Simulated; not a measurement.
```cif
data_structure
_symmetry_space_group_name_H-M 'P 1'
_symmetry_Int_Tables_number 1
_cell_length_a 3.5072
_cell_length_b 4.5017
_cell_length_c 7.5899
_cell_angle_alpha 106.671
_cell_angle_beta 95.769
_cell_angle_gamma 90.941
_cell_volume 114.09
loop_
_atom_site_label
_atom_site_type_symbol
_atom_site_fract_x
_atom_site_fract_y
_atom_site_fract_z
_atom_site_occupancy
Ge1 Ge 0.74894 0.07888 0.32263 1
Ge2 Ge 0.34609 0.77296 0.71091 1
Pd1 Pd 0.03829 0.50680 0.99721 1
S1 S 0.87735 0.00370 0.99275 1
S2 S 0.23839 0.70319 0.32147 1
S3 S 0.82057 0.36315 0.67669 1
```

Space group P1; a cell that goes back to a database of computed crystals (as listed there, or changed since), not necessarily the ambient phase; started from the Ca2CuO3-71 prototype, which need not be the ambient phase; changed on purpose from its base cell (shaken).

The calculation used an electronic-structure code, DFT, PBEsol, plane waves, PAW.

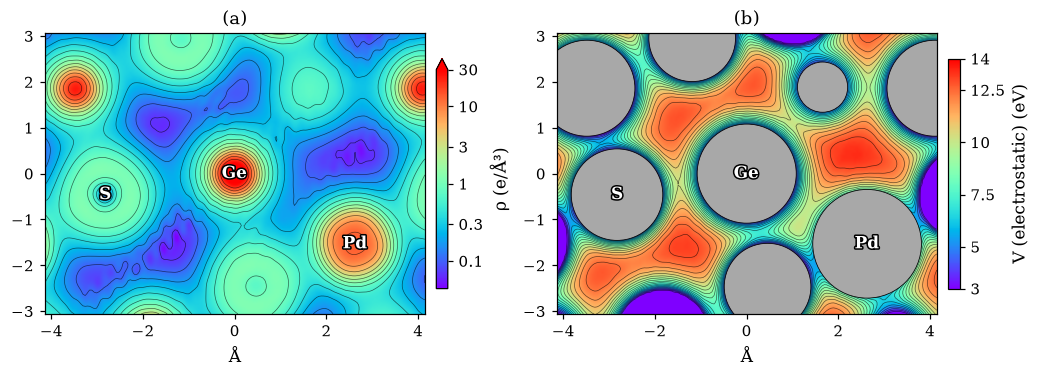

Ge$_{2}$PdS$_{3}$. (a) valence electron density; (b) electrostatic potential (local pseudopotential plus Hartree) felt by an electron on the (11̄0) plane of the conventional cell. Grey discs cover the atomic cores in the potential map.

Core electrons are frozen (PAW), and the valence fields are smoothed inside the atomic spheres.

What do the fields say about this system?

The section cuts through Ge, Pd and S sites. Atoms just off the plane (Ge, 0.3 Å away and S, 0.3 Å away) can leave unmarked features too. Between the atoms the lowest density in this plane is 0.04 e/Å³. Outside the cores the potential energy rises away from the atoms and is highest about 1.9 Å from the nearest atoms; its zero is arbitrary.

Time and hardware: the PBEsol relaxation behind this (6 atoms in its input) took 7.5 min of wall time on 2 threads of Arm Neoverse V2, with a peak memory of 0.66 GiB. The command was `dft run input.yaml --threads 2 --pin off --max-ram 2211MiB --backend cpu --events-out ev --progress --plain --runs-dir out`. The host was shared with other jobs. The program was a development build.
